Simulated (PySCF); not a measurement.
C₄H₁₀OSi₃ (SMILES C#C[SiH2]C([SiH3])([SiH3])C=O)

```yaml
atoms:
  - { symbol: C, position_ang: [3.2965, 0.2008, -0.8062] }
  - { symbol: C, position_ang: [2.1510, -0.0396, -1.0793] }
  - { symbol: Si, position_ang: [0.3928, -0.4171, -1.5387] }
  - { symbol: C, position_ang: [-0.6363, -0.0661, 0.0517] }
  - { symbol: Si, position_ang: [-0.5833, 1.7552, 0.6229] }
  - { symbol: Si, position_ang: [-0.2105, -1.2246, 1.5099] }
  - { symbol: C, position_ang: [-1.9793, -0.3723, -0.4082] }
  - { symbol: O, position_ang: [-2.1992, -0.7497, -1.5408] }
  - { symbol: H, position_ang: [4.2983, 0.4133, -0.5622] }
  - { symbol: H, position_ang: [0.0082, 0.4964, -2.6127] }
  - { symbol: H, position_ang: [0.3180, -1.8322, -1.8973] }
  - { symbol: H, position_ang: [-1.5771, 1.9600, 1.6821] }
  - { symbol: H, position_ang: [0.7566, 2.0454, 1.1262] }
  - { symbol: H, position_ang: [-0.9059, 2.6364, -0.5007] }
  - { symbol: H, position_ang: [1.1373, -0.9040, 1.9723] }
  - { symbol: H, position_ang: [-1.1820, -1.0238, 2.5905] }
  - { symbol: H, position_ang: [-0.2798, -2.6194, 1.0701] }
  - { symbol: H, position_ang: [-2.8140, -0.2523, 0.3089] }
```

Geometry: GFN2-xTB.

The calculation used PBE0/pcSseg-1, SCF density, gas phase, non-relativistic (PySCF).

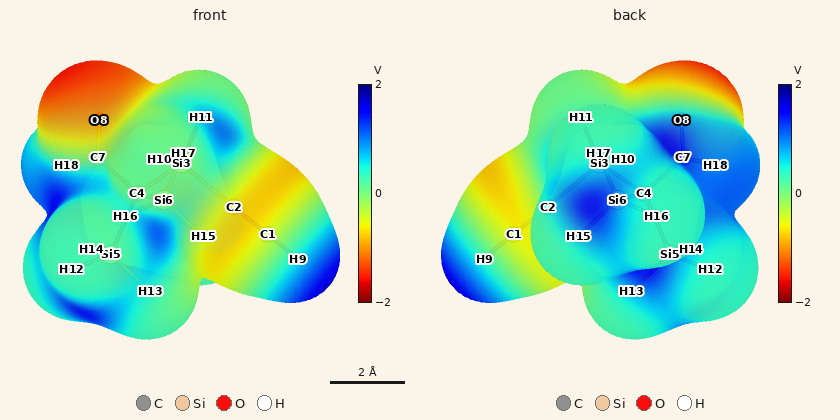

Figure 1. The molecular electrostatic potential painted on the density surface at 0.002 e/bohr³, seen from the front and from behind; red is negative and blue positive.

Q: Which sites attract a positive test charge, and which a negative one?

A: A positive charge is drawn to the negative regions and a negative charge to the positive ones. The most negative region (about −1.5 V) lies over O8, the most positive (about +1.6 V) over H9. O8 is a likely acceptor of a hydrogen bond.

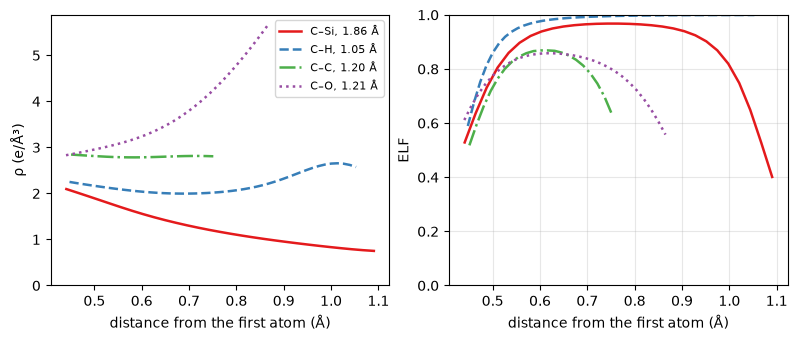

Figure 2. Total electron density and electron localisation function along straight lines between neighbouring atoms. The curves leave out the atomic cores.

Q: What kind of bonding do the profiles show?

A: C–Si (1.86 Å): ρ is about 0.92 e/Å³ halfway; the ELF peaks at about 0.95 between the atoms; a shared electron pair.
C–H (1.05 Å): ρ at the midpoint is about 2.1 e/Å³; the ELF climbs to about 1 towards the hydrogen, as it does in any bond to H (an ordinary covalent bond to hydrogen).
C–C (1.20 Å): ρ is about 2.8 e/Å³ halfway; the ELF peaks at about 0.85 between the atoms (a multiple bond).
C–O (1.21 Å): ρ at the midpoint is about 3.3 e/Å³; the ELF peaks at about 0.85 between the atoms (a short, multiple covalent bond).

The PBE0/pcSseg-1 NMR shielding run behind this (18 atoms in its input) needed 94 s of wall time on one thread of Arm Neoverse N1, with a peak memory of 0.92 GiB. The host was shared with other jobs.
